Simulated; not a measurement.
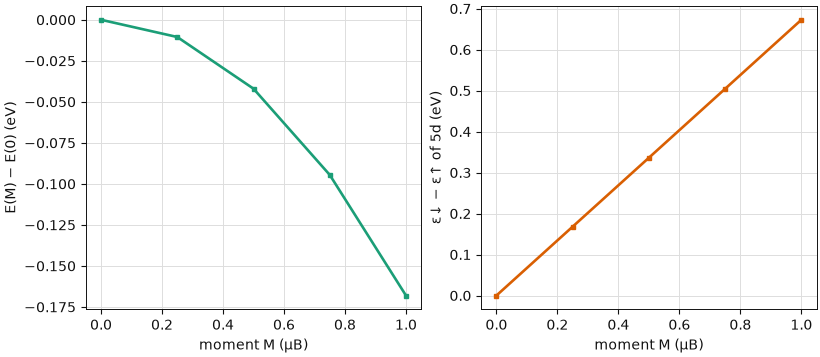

For Au²⁺ in [Xe] 4f14 5d9, the spin moment of the 5d shell is fixed at a series of values. All numbers are computed, not measured: scalar-relativistic Kohn-Sham, PBE, spin-polarised, spherical densities, point nucleus (the in-house radial solver). The plot shows the energy and the exchange splitting.

Describe both curves.

The energy falls with the moment, to −0.168 eV at M = 1 μB, the largest moment run; with one electron or hole in the shell the exact energy would hardly depend on M, so most of the fall is the functional's fractional-spin error. A fit E = −I M²/4 gives an exchange integral I of about 0.67 eV, and the exchange splitting grows nearly in proportion to M, to 0.673 eV (0.67 eV per μB).

Run times: 5 timed runs behind this needed 0.43 to 0.44 s of wall time each (median 0.43 s), on one thread (processor not recorded).
